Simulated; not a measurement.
**Geometry relaxation, with input and output: WSe2N2 (part 1 of 3)**

System: WSe2N2 (slab, 5 atoms in the cell).
Method: DFT PBE+D3(BJ), scalar-relativistic, plane waves, PAW, PAW set soft_1, no spin polarisation.

The input holds or restrains some coordinates. Forces given for the steps count only the free coordinates. Figures and captions count atoms from 1; the log counts them from 0 in places.

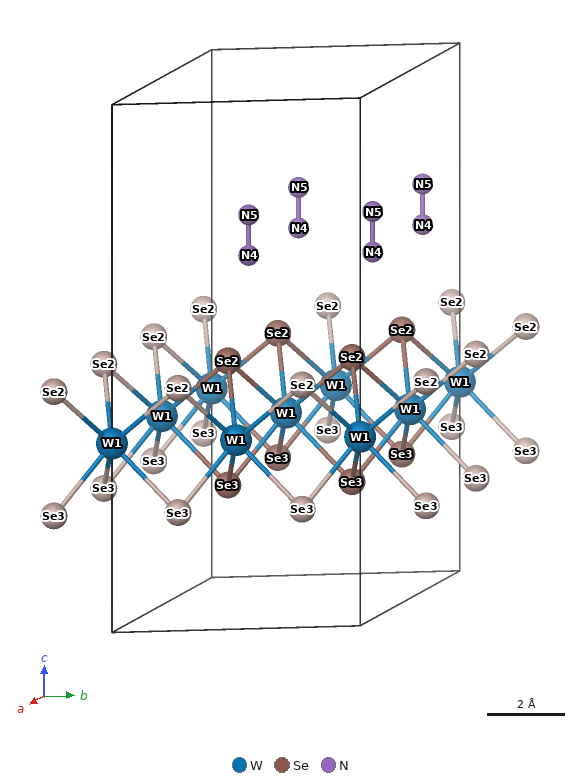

**Figure 1.** The input geometry (ball-and-stick view of the 2 × 2 repeat of the cell, with the vacuum cut short, seen slightly off an axis; neighbours outside the cell are drawn fainter; atoms are numbered from 1 in the order of the input). An atom can appear more than once, as a periodic image. Near neighbours in the periodic cell (some may lie outside the picture): W has 6 Se at 2.54 Å; Se has 3 W at 2.54 Å; N has 1 N at 1.10 Å.

## Input file
```yaml
crystal:
  lattice:
    - [3.2857533546, 0.0, 0.0]
    - [-1.6428766773, 2.8455458757, 0.0]
    - [0.0, 0.0, 19.9687096]
  atoms:
    - { symbol: W, position: [0.0, 0.0, 0.2846631011] }
    - { symbol: Se, position: [0.3333333333, 0.6666666667, 0.3690128079] }
    - { symbol: Se, position: [0.3333333333, 0.6666666667, 0.2003133943] }
    - { symbol: "N", position: [0.3333333333, 0.8333333333, 0.5112353179] }
    - { symbol: "N", position: [0.3333333333, 0.8333333333, 0.5663215013] }
basis:
  ecutwfc: 420
kpoints:
  mp_grid: { grid: [9, 9, 1] }
hamiltonian:
  xc: pbe
  pseudopotentials: { kind: paw, paw: { folder: soft_1 } }
  dispersion: d3bj
scf:
  occupations: { method: gaussian, width: 0.05 }
output:
  forces: true
  eigenvalues: true
  write_density: true
  write_potential: true
  elf: true
  volumetric_format: npy
relax:
  adjacent_minimum: "off"
  f_tol: 0.025
  max_steps: 16
  constraints: [{ sites: [0, 1, 2] }, { sites: [3, 4], fix: xy }]
efield:
  axis: 3
  dipole_correction: true
  ramp_width: 0.04
```

Machine: 1 thread of Intel Xeon (Granite Rapids), 32 GiB of memory available, shared host.

Launch command:
```bash
dft run input.yaml --threads 1 --pin off --max-ram 3072MiB --backend cpu --events-out ev --progress --plain --runs-dir out
```

## Output
```
Engine: dft, x86_64-unknown-linux-gnu
Pseudopotentials: kind: paw
Pseudopotential: W, paw, valence charge 14, recommended cutoff 420 eV (normal), [file]
Pseudopotential: Se, paw, valence charge 16, recommended cutoff 420 eV (normal), [file]
Pseudopotential: N, paw, valence charge 5, recommended cutoff 420 eV (normal), [file]
Functional definition: PBE
  parameter kappa = 0.804
  parameter beta = 0.06672455060314922
  exchange = pbe_x(kappa = kappa, mu = beta*pi^2/3)
  correlation = pbe_c(beta = beta)
Crystal: 5 atoms, lattice volume = 186.703 Å³
Basis set: ecut = 420 eV, 3703 PW (Γ), exchange–correlation on 48×48×270 points (8 copies of the dense FFT grid, shifted against one another)
Bands: 34, of which v1, the nominal top of the filled ones, is band 28 counted from 1 (27 counted from 0)
Symmetry: 1 space group operations
Space group: P1 (ITA 1), of the structure as read, at distance tolerance 5.7e-5 Å
k-points: 41 of 81 (time reversal used)
Non-local potential: W, projectors of the file, l = 0: 3, l = 1: 2, l = 2: 2, l = 3: 1
Non-local potential: Se, projectors of the file, l = 0: 2, l = 1: 2, l = 2: 3, l = 3: 1
Non-local potential: N, projectors of the file, l = 0: 2, l = 1: 2, l = 2: 1
PAW form: soft (Blöchl's): semilocal exchange-correlation on the pseudo side does not see the compensation charge
PAW one-centre angular grid: W, 590 points (default); XC on 64 Gauss nodes
PAW one-centre angular grid: Se, 590 points (default); XC on 64 Gauss nodes
PAW one-centre angular grid: N, 110 points (default); XC on 64 Gauss nodes
Initial wavefunctions: pseudopotential atomic-orbital guess
Functional: x = pbe(κ = 0.804, μ = 0.2195149727645171), c = pbe(β = 0.06672455060314922)
SCF iter   1: F=—  HF=-22095.838725 eV  |F-HF|=—  |Δ(HF+E_count)|=         —  Δρ=4.96e-2  dr2=3.17e0  ethr=3.10e-3  p=-0.000 e·Å  D=-1.85e-5 V/Å  ΔV_dip=0.00 eV  dr2_dipole=1.29e-3  V_vac-E_F(+/−)=5.62/5.62 eV  ⟨swp⟩=8.2  Hψ=6305  notcnv=0
efield: sawtooth ramp at fractional position 0.8633 (placed from the atoms, in the widest stretch of the axis that holds none; the zero of the levels goes with the place), width 0.0400; the density the first Hamiltonian is built on has a dipole p = -0.000 e·Å; the dipole correction subtracts the counter field D = -1.85e-5 V/Å, which shifts the + side's vacuum level by +0.00 eV against the − side's; the planar-averaged density in the ramp window peaks in size at 1.5e-5 e/Å³
preconditioner: auto → Resta (q_TF=auto, 2.232 Å⁻¹)  ε∞=3.4  [insulator: Δε(μ)=1.600 eV  Ē_g=8.954 eV  σ=0.050 eV  W_gap=1.00  n_scr=32 (ndim 8)  ℏωp=13.9 eV  f_vac=0.492  D(μ)=0.00/eV (n_scr^D=0)  ε∞_Penn≈3.4  vacuum switching on, ρ_ref=5.8e-3 e/Å³]
SCF iter   2: F=—  HF=-22094.934740 eV  |F-HF|=—  |Δ(HF+E_count)|=   9.04e-1  Δρ=2.33e-2  dr2=6.31e-1  ethr=3.10e-3  p=0.006 e·Å  D=5.47e-3 V/Å  ΔV_dip=-0.11 eV  dr2_dipole=2.54e-4  V_vac-E_F(+/−)=4.84/4.95 eV  ⟨swp⟩=2.0  Hψ=2495  notcnv=0  defer=48
SCF iter   3: F=—  HF=-22094.732890 eV  |F-HF|=—  |Δ(HF+E_count)|=   2.02e-1  Δρ=3.37e-3  dr2=3.76e-2  ethr=1.13e-3  p=0.008 e·Å  D=7.97e-3 V/Å  ΔV_dip=-0.16 eV  dr2_dipole=2.31e-3  V_vac-E_F(+/−)=4.30/4.46 eV  ⟨swp⟩=2.0  Hψ=2118  notcnv=0  defer=48
SCF iter   4: F=—  HF=-22094.735890 eV  |F-HF|=—  |Δ(HF+E_count)|=   3.00e-3  Δρ=2.72e-3  dr2=5.09e-2  ethr=6.71e-5  p=0.024 e·Å  D=2.30e-2 V/Å  ΔV_dip=-0.46 eV  dr2_dipole=5.39e-3  V_vac-E_F(+/−)=4.06/4.52 eV  ⟨swp⟩=2.4  Hψ=2207  notcnv=0  defer=50
SCF iter   5: F=—  HF=-22094.729687 eV  |F-HF|=—  |Δ(HF+E_count)|=   6.20e-3  Δρ=5.89e-4  dr2=2.81e-3  ethr=6.71e-5  p=0.013 e·Å  D=1.25e-2 V/Å  ΔV_dip=-0.25 eV  dr2_dipole=8.51e-4  V_vac-E_F(+/−)=4.16/4.41 eV  ⟨swp⟩=2.2  Hψ=1926  notcnv=0  defer=47
SCF iter   6: F=—  HF=-22094.729647 eV  |F-HF|=—  |Δ(HF+E_count)|=   3.98e-5  Δρ=4.55e-4  dr2=1.97e-3  ethr=5.02e-6  p=0.018 e·Å  D=1.78e-2 V/Å  ΔV_dip=-0.35 eV  dr2_dipole=3.08e-4  V_vac-E_F(+/−)=4.13/4.48 eV  ⟨swp⟩=2.0  Hψ=2034  notcnv=0  defer=47
SCF iter   7: F=—  HF=-22094.729485 eV  |F-HF|=—  |Δ(HF+E_count)|=   1.62e-4  Δρ=1.12e-4  dr2=4.79e-5  ethr=3.51e-6  p=0.016 e·Å  D=1.60e-2 V/Å  ΔV_dip=-0.32 eV  dr2_dipole=2.42e-7  V_vac-E_F(+/−)=4.12/4.44 eV  ⟨swp⟩=2.0  Hψ=1551  notcnv=0  defer=47
SCF iter   8: F=-22094.729466 eV  HF=-22094.729468 eV  |F-HF|=2.06e-6  |Δ(HF+E_count)|=   1.73e-5  Δρ=4.88e-5  dr2=7.12e-6  ethr=2.79e-8  p=0.016 e·Å  D=1.59e-2 V/Å  ΔV_dip=-0.32 eV  dr2_dipole=8.88e-8  V_vac-E_F(+/−)=4.12/4.44 eV  ⟨swp⟩=18.2  Hψ=15397  notcnv=0
SCF 1 converged in 8 iterations: F = -22094.729466 eV  dr2 = 7.12e-6
  greatest PAW one-centre occupation: 1.000 electrons in one spin orbital (limit 2), on the Se atom at site 1 (counted from 0), in its partial waves of l = 2
relax step   1: F+E_penalty+E_count = -22094.72946592 eV  Δ(F+E_penalty+E_count) = +0.000e0 eV  max|allowed force component| = 3.808e-1 eV/Å  Δτ_max = 0.0000 Å  (8 SCF iters, dr2 threshold 1.56e-5 eV, accepted)
Initial density: handed on by an earlier stage of this run
Initial wavefunctions: those handed on with the density
iter 1 solved again at ethr=9.70e-4 eV; its pass at ethr=3.10e-3 eV (dr2=5.43e-1 eV) is discarded
SCF iter   1: F=—  HF=-22094.848473 eV  |F-HF|=—  |Δ(HF+E_count)|=         —  Δρ=3.62e-2  dr2=5.57e-1  ethr=9.70e-4  p=0.016 e·Å  D=1.59e-2 V/Å  ΔV_dip=-0.32 eV  dr2_dipole=5.47e-3  V_vac-E_F(+/−)=4.06/4.38 eV  ⟨swp⟩=1.0  Hψ=5501  notcnv=0
efield: sawtooth ramp at fractional position 0.8633 (handed on by an earlier solve), width 0.0400; the density the first Hamiltonian is built on has a dipole p = 0.016 e·Å; the dipole correction subtracts the counter field D = 1.59e-2 V/Å, which shifts the + side's vacuum level by -0.32 eV against the − side's; the planar-averaged density in the ramp window peaks in size at 1.3e-5 e/Å³
preconditioner: auto → Resta (q_TF=auto, 2.232 Å⁻¹)  ε∞=3.5  [insulator: Δε(μ)=1.399 eV  Ē_g=8.780 eV  σ=0.050 eV  W_gap=1.00  n_scr=32 (ndim 8)  ℏωp=13.9 eV  f_vac=0.512  D(μ)=0.00/eV (n_scr^D=0)  ε∞_Penn≈3.5  vacuum switching on, ρ_ref=5.6e-3 e/Å³]
SCF iter   2: F=—  HF=-22094.833607 eV  |F-HF|=—  |Δ(HF+E_count)|=   1.49e-2  Δρ=1.81e-2  dr2=1.81e-1  ethr=9.70e-4  p=0.000 e·Å  D=2.63e-5 V/Å  ΔV_dip=-0.00 eV  dr2_dipole=4.33e-3  V_vac-E_F(+/−)=4.32/4.32 eV  ⟨swp⟩=2.0  Hψ=2098  notcnv=0
SCF iter   3: F=—  HF=-22094.829049 eV  |F-HF|=—  |Δ(HF+E_count)|=   4.56e-3  Δρ=9.37e-3  dr2=7.27e-2  ethr=3.23e-4  p=0.016 e·Å  D=1.56e-2 V/Å  ΔV_dip=-0.31 eV  dr2_dipole=2.17e-3  V_vac-E_F(+/−)=4.10/4.42 eV  ⟨swp⟩=2.2  Hψ=2381  notcnv=0  defer=7
SCF iter   4: F=—  HF=-22094.820683 eV  |F-HF|=—  |Δ(HF+E_count)|=   8.37e-3  Δρ=6.09e-4  dr2=4.43e-4  ethr=1.30e-4  p=0.011 e·Å  D=1.06e-2 V/Å  ΔV_dip=-0.21 eV  dr2_dipole=2.46e-5  V_vac-E_F(+/−)=4.17/4.38 eV  ⟨swp⟩=2.0  Hψ=2223  notcnv=0  defer=23
SCF iter   5: F=—  HF=-22094.820685 eV  |F-HF|=—  |Δ(HF+E_count)|=   1.39e-6  Δρ=1.47e-4  dr2=2.53e-4  ethr=7.92e-7  p=0.013 e·Å  D=1.27e-2 V/Å  ΔV_dip=-0.25 eV  dr2_dipole=4.00e-5  V_vac-E_F(+/−)=4.15/4.40 eV  ⟨swp⟩=2.0  Hψ=1869  notcnv=0  defer=23
SCF iter   6: F=—  HF=-22094.820673 eV  |F-HF|=—  |Δ(HF+E_count)|=   1.14e-5  Δρ=8.72e-5  dr2=8.02e-5  ethr=4.52e-7  p=0.012 e·Å  D=1.16e-2 V/Å  ΔV_dip=-0.23 eV  dr2_dipole=2.78e-5  V_vac-E_F(+/−)=4.15/4.38 eV  ⟨swp⟩=2.0  Hψ=1549  notcnv=0  defer=23
SCF iter   7: F=—  HF=-22094.820669 eV  |F-HF|=—  |Δ(HF+E_count)|=   4.51e-6  Δρ=3.74e-5  dr2=9.58e-6  ethr=1.43e-7  p=0.013 e·Å  D=1.22e-2 V/Å  ΔV_dip=-0.24 eV  dr2_dipole=2.49e-6  V_vac-E_F(+/−)=4.14/4.39 eV  ⟨swp⟩=2.0  Hψ=1472  notcnv=0  defer=23
iter 8 did not close the SCF: its close was put off until two iterations running show no level that it waits for move by more than its bar (scf_convergence_deferred on its scf_iter line)
SCF iter   8: F=-22094.820664 eV  HF=-22094.820670 eV  |F-HF|=5.90e-6  |Δ(HF+E_count)|=   1.23e-6  Δρ=3.10e-5  dr2=6.25e-6  ethr=1.62e-8  p=0.013 e·Å  D=1.24e-2 V/Å  ΔV_dip=-0.25 eV  dr2_dipole=3.37e-7  V_vac-E_F(+/−)=4.14/4.39 eV  ⟨swp⟩=15.0  Hψ=13138  notcnv=0
iter 9 did not close the SCF: its close was put off until two iterations running show no level that it waits for move by more than its bar (scf_convergence_deferred on its scf_iter line)
SCF iter   9: F=-22094.820669 eV  HF=-22094.820669 eV  |F-HF|=2.95e-10  |Δ(HF+E_count)|=   7.17e-7  Δρ=4.92e-6  dr2=6.33e-8  ethr=1.12e-8  p=0.013 e·Å  D=1.25e-2 V/Å  ΔV_dip=-0.25 eV  dr2_dipole=2.03e-10  V_vac-E_F(+/−)=4.14/4.39 eV  ⟨swp⟩=9.2  Hψ=10253  notcnv=0
SCF iter  10: F=-22094.820669 eV  HF=-22094.820669 eV  |F-HF|=2.50e-9  |Δ(HF+E_count)|=   3.09e-8  Δρ=1.15e-6  dr2=2.84e-9  ethr=1.13e-10  p=0.013 e·Å  D=1.25e-2 V/Å  ΔV_dip=-0.25 eV  dr2_dipole=9.39e-12  V_vac-E_F(+/−)=4.14/4.39 eV  ⟨swp⟩=6.4  Hψ=8522  notcnv=0
SCF 2 converged in 10 iterations: F = -22094.820669 eV  dr2 = 2.84e-9
[... from here on the iterations of each SCF are left out, up to the last one ...]
relax step   2: F+E_penalty+E_count = -22094.82066921 eV  Δ(F+E_penalty+E_count) = -9.120e-2 eV  max|allowed force component| = 2.112e-1 eV/Å  Δτ_max = 0.1951 Å  (10 SCF iters, dr2 threshold 9.06e-6 eV, accepted)
efield: sawtooth ramp at fractional position 0.8633 (handed on by an earlier solve), width 0.0400; the density the first Hamiltonian is built on has a dipole p = 0.013 e·Å; the dipole correction subtracts the counter field D = 1.25e-2 V/Å, which shifts the + side's vacuum level by -0.25 eV against the − side's; the planar-averaged density in the ramp window peaks in size at 1.5e-5 e/Å³
preconditioner: auto → Resta (q_TF=auto, 2.232 Å⁻¹)  ε∞=3.5  [insulator: Δε(μ)=1.478 eV  Ē_g=8.776 eV  σ=0.050 eV  W_gap=1.00  n_scr=32 (ndim 8)  ℏωp=13.9 eV  f_vac=0.510  D(μ)=0.00/eV (n_scr^D=0)  ε∞_Penn≈3.5  vacuum switching on, ρ_ref=5.6e-3 e/Å³]
SCF 3 converged in 10 iterations: F = -22094.866018 eV  dr2 = 4.34e-9
relax step   3: F+E_penalty+E_count = -22094.86601781 eV  Δ(F+E_penalty+E_count) = -4.535e-2 eV  max|allowed force component| = 1.033e-1 eV/Å  Δτ_max = 0.1950 Å  (10 SCF iters, dr2 threshold 2.79e-6 eV, accepted)
efield: sawtooth ramp at fractional position 0.8633 (handed on by an earlier solve), width 0.0400; the density the first Hamiltonian is built on has a dipole p = 0.010 e·Å; the dipole correction subtracts the counter field D = 9.39e-3 V/Å, which shifts the + side's vacuum level by -0.19 eV against the − side's; the planar-averaged density in the ramp window peaks in size at 1.6e-5 e/Å³
preconditioner: auto → Resta (q_TF=auto, 2.232 Å⁻¹)  ε∞=3.5  [insulator: Δε(μ)=1.553 eV  Ē_g=8.774 eV  σ=0.050 eV  W_gap=1.00  n_scr=32 (ndim 8)  ℏωp=13.9 eV  f_vac=0.509  D(μ)=0.00/eV (n_scr^D=0)  ε∞_Penn≈3.5  vacuum switching on, ρ_ref=5.6e-3 e/Å³]
SCF 4 converged in 8 iterations: F = -22094.885576 eV  dr2 = 2.26e-6
relax step   4: F+E_penalty+E_count = -22094.88557624 eV  Δ(F+E_penalty+E_count) = -1.956e-2 eV  max|allowed force component| = 3.218e-2 eV/Å  Δτ_max = 0.1950 Å  (8 SCF iters, dr2 threshold 2.55e-6 eV, accepted)
efield: sawtooth ramp at fractional position 0.8633 (handed on by an earlier solve), width 0.0400; the density the first Hamiltonian is built on has a dipole p = 0.007 e·Å; the dipole correction subtracts the counter field D = 6.64e-3 V/Å, which shifts the + side's vacuum level by -0.13 eV against the − side's; the planar-averaged density in the ramp window peaks in size at 1.4e-5 e/Å³
preconditioner: auto → Resta (q_TF=auto, 2.232 Å⁻¹)  ε∞=3.5  [insulator: Δε(μ)=1.622 eV  Ē_g=8.797 eV  σ=0.050 eV  W_gap=1.00  n_scr=32 (ndim 8)  ℏωp=13.9 eV  f_vac=0.508  D(μ)=0.00/eV (n_scr^D=0)  ε∞_Penn≈3.5  vacuum switching on, ρ_ref=5.6e-3 e/Å³]
SCF 5 converged in 11 iterations: F = -22094.887969 eV  dr2 = 3.83e-10
relax step   5: F+E_penalty+E_count = -22094.88796922 eV  Δ(F+E_penalty+E_count) = -2.393e-3 eV  max|allowed force component| = 9.310e-1 eV/Å  Δτ_max = 0.1645 Å  (11 SCF iters, accepted)
efield: sawtooth ramp at fractional position 0.8633 (handed on by an earlier solve), width 0.0400; the density the first Hamiltonian is built on has a dipole p = 0.005 e·Å; the dipole correction subtracts the counter field D = 4.96e-3 V/Å, which shifts the + side's vacuum level by -0.10 eV against the − side's; the planar-averaged density in the ramp window peaks in size at 1.3e-5 e/Å³
preconditioner: auto → Resta (q_TF=auto, 2.232 Å⁻¹)  ε∞=3.5  [insulator: Δε(μ)=1.581 eV  Ē_g=8.754 eV  σ=0.050 eV  W_gap=1.00  n_scr=32 (ndim 8)  ℏωp=13.9 eV  f_vac=0.508  D(μ)=0.00/eV (n_scr^D=0)  ε∞_Penn≈3.5  vacuum switching on, ρ_ref=5.6e-3 e/Å³]
SCF 6 converged in 4 iterations: F = -22094.890957 eV  dr2 = 7.58e-6
relax step   6: F+E_penalty+E_count = -22094.89095697 eV  Δ(F+E_penalty+E_count) = -2.988e-3 eV  max|allowed force component| = 1.843e-1 eV/Å  Δτ_max = 0.0225 Å  (4 SCF iters, dr2 threshold 8.41e-5 eV, accepted)
efield: sawtooth ramp at fractional position 0.8633 (handed on by an earlier solve), width 0.0400; the density the first Hamiltonian is built on has a dipole p = 0.005 e·Å; the dipole correction subtracts the counter field D = 4.45e-3 V/Å, which shifts the + side's vacuum level by -0.09 eV against the − side's; the planar-averaged density in the ramp window peaks in size at 1.3e-5 e/Å³
preconditioner: auto → Resta (q_TF=auto, 2.232 Å⁻¹)  ε∞=3.5  [insulator: Δε(μ)=1.558 eV  Ē_g=8.748 eV  σ=0.050 eV  W_gap=1.00  n_scr=32 (ndim 8)  ℏωp=13.9 eV  f_vac=0.507  D(μ)=0.00/eV (n_scr^D=0)  ε∞_Penn≈3.5  vacuum switching on, ρ_ref=5.5e-3 e/Å³]
SCF 7 converged in 5 iterations: F = -22094.891166 eV  dr2 = 1.82e-7
relax step   7: F+E_penalty+E_count = -22094.89116635 eV  Δ(F+E_penalty+E_count) = -2.094e-4 eV  max|allowed force component| = 8.217e-3 eV/Å  Δτ_max = 0.0122 Å  (5 SCF iters, dr2 threshold 2.12e-6 eV, accepted)
efield: sawtooth ramp at fractional position 0.8633 (handed on by an earlier solve), width 0.0400; the density the first Hamiltonian is built on has a dipole p = 0.005 e·Å; the dipole correction subtracts the counter field D = 4.55e-3 V/Å, which shifts the + side's vacuum level by -0.09 eV against the − side's; the planar-averaged density in the ramp window peaks in size at 1.3e-5 e/Å³
preconditioner: auto → Resta (q_TF=auto, 2.232 Å⁻¹)  ε∞=3.5  [insulator: Δε(μ)=1.556 eV  Ē_g=8.748 eV  σ=0.050 eV  W_gap=1.00  n_scr=32 (ndim 8)  ℏωp=13.9 eV  f_vac=0.507  D(μ)=0.00/eV (n_scr^D=0)  ε∞_Penn≈3.5  vacuum switching on, ρ_ref=5.5e-3 e/Å³]
SCF 8 converged in 2 iterations: F = -22094.891166 eV  dr2 = 7.34e-8
relax step   8: F+E_penalty+E_count = -22094.89116638 eV  Δ(F+E_penalty+E_count) = -3.395e-8 eV  max|allowed force component| = 8.230e-3 eV/Å  Δτ_max = 0.0000 Å  (2 SCF iters, accepted)
efield: sawtooth ramp at fractional position 0.8633 (handed on by an earlier solve), width 0.0400; the density the first Hamiltonian is built on has a dipole p = 0.005 e·Å; the dipole correction subtracts the counter field D = 4.55e-3 V/Å, which shifts the + side's vacuum level by -0.09 eV against the − side's; the planar-averaged density in the ramp window peaks in size at 1.4e-5 e/Å³
preconditioner: auto → Resta (q_TF=auto, 2.232 Å⁻¹)  ε∞=3.5  [insulator: Δε(μ)=1.557 eV  Ē_g=8.744 eV  σ=0.050 eV  W_gap=1.00  n_scr=32 (ndim 8)  ℏωp=13.9 eV  f_vac=0.508  D(μ)=0.00/eV (n_scr^D=0)  ε∞_Penn≈3.5  vacuum switching on, ρ_ref=5.5e-3 e/Å³]
SCF 9 converged in 8 iterations: F = -22094.891219 eV  dr2 = 7.21e-8
relax step   9: F+E_penalty+E_count = -22094.89121905 eV  Δ(F+E_penalty+E_count) = -5.267e-5 eV  max|allowed force component| = 1.375e-1 eV/Å  Δτ_max = 0.0401 Å  (8 SCF iters, accepted)
efield: sawtooth ramp at fractional position 0.8633 (handed on by an earlier solve), width 0.0400; the density the first Hamiltonian is built on has a dipole p = 0.004 e·Å; the dipole correction subtracts the counter field D = 4.21e-3 V/Å, which shifts the + side's vacuum level by -0.08 eV against the − side's; the planar-averaged density in the ramp window peaks in size at 1.4e-5 e/Å³
preconditioner: auto → Resta (q_TF=auto, 2.232 Å⁻¹)  ε∞=3.5  [insulator: Δε(μ)=1.561 eV  Ē_g=8.748 eV  σ=0.050 eV  W_gap=1.00  n_scr=32 (ndim 8)  ℏωp=13.9 eV  f_vac=0.507  D(μ)=0.00/eV (n_scr^D=0)  ε∞_Penn≈3.5  vacuum switching on, ρ_ref=5.5e-3 e/Å³]
SCF 10 converged in 3 iterations: F = -22094.891282 eV  dr2 = 5.58e-6
  Residual-converged pass: ⟨swp⟩=1.0  Hψ=1558  notcnv=0  max |occ|·‖R‖ = 7.0e-9 eV (tolerance 1.0e-8 eV)  dr2=5.58e-6  dr2_onsite=2.61e-7  max |Δocc| = 3.0e-116
relax step  10: F+E_penalty+E_count = -22094.89128161 eV  Δ(F+E_penalty+E_count) = -6.256e-5 eV  max|allowed force component| = 9.850e-4 eV/Å  Δτ_max = 0.0015 Å  (3 SCF iters, dr2 threshold 1.89e-5 eV, accepted)
efield: sawtooth ramp at fractional position 0.8633 (handed on by an earlier solve), width 0.0400; the density the first Hamiltonian is built on has a dipole p = 0.004 e·Å; the dipole correction subtracts the counter field D = 4.19e-3 V/Å, which shifts the + side's vacuum level by -0.08 eV against the − side's; the planar-averaged density in the ramp window peaks in size at 1.4e-5 e/Å³
preconditioner: auto → Resta (q_TF=auto, 2.232 Å⁻¹)  ε∞=3.5  [insulator: Δε(μ)=1.565 eV  Ē_g=8.747 eV  σ=0.050 eV  W_gap=1.00  n_scr=32 (ndim 8)  ℏωp=13.9 eV  f_vac=0.507  D(μ)=0.00/eV (n_scr^D=0)  ε∞_Penn≈3.5  vacuum switching on, ρ_ref=5.5e-3 e/Å³]
SCF 11 converged in 3 iterations: F = -22094.891286 eV  dr2 = 7.90e-8
```

Timing: the PBE+D3(BJ) relaxation behind this (5 atoms in its input) took 2.5 min of wall time on one thread of Intel Xeon 6975P-C (Granite Rapids). The machine was shared, so the time is rough. The program was a development build.
